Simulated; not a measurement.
```xyz
13

C     0.3662   -1.3561    1.3252
C    -1.7815    0.8004   -0.6279
Ga    1.0426    0.5701   -0.6647
O     1.3193   -0.7249    0.5225
O     2.4629    1.2392   -1.4756
O    -0.5394    1.2377   -1.0944
H     0.8416   -2.2074    1.8417
H    -0.4900   -1.7598    0.7523
H    -0.0426   -0.6878    2.1069
H     3.2783    0.8242   -1.1747
H    -2.5565    1.5068   -0.9700
H    -2.0561   -0.1985   -1.0171
H    -1.8448    0.7562    0.4758
```

Geometry: PBE0-D4/def2-SVP.

Computed with isolated molecule in a Gaussian basis; Kohn-Sham density functional theory, functional PBE0.

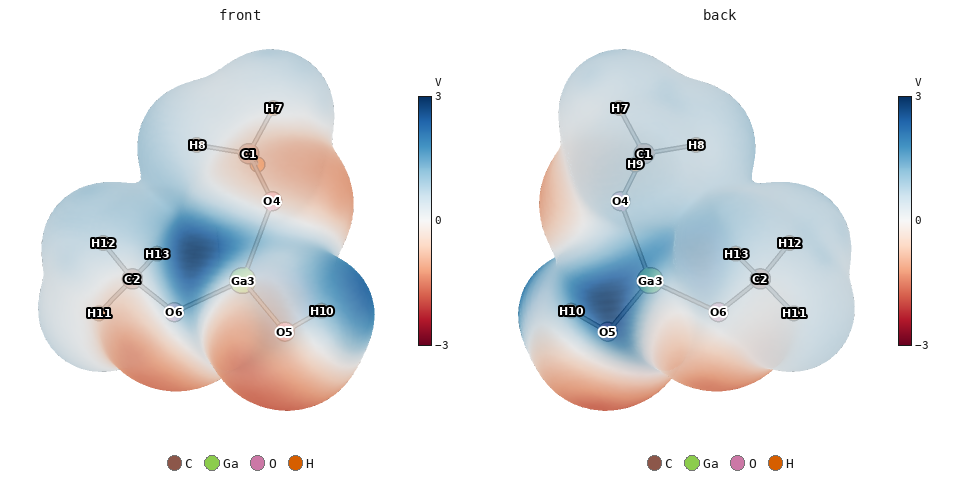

C2H7GaO3. The electrostatic potential painted on the density surface at 0.002 e/bohr³, seen from the front and from behind; the colour scale runs from red (negative) to blue (positive).

Question: Where is the surface potential most negative and most positive?

Answer: The most negative region (about −1.6 V) lies over O5, the most positive (about +2.8 V) over Ga3. O5 is a likely acceptor of a hydrogen bond.

Cost: the run behind this (13 atoms in its input) needed 11 s (wall time) on 2 threads of Arm Neoverse V2. The command was `dft run input.yaml --threads 2 --pin off --max-ram 6090MiB --events-out events.jsonl --progress --plain --runs-dir runs`. The host was shared, and the program was a development build.
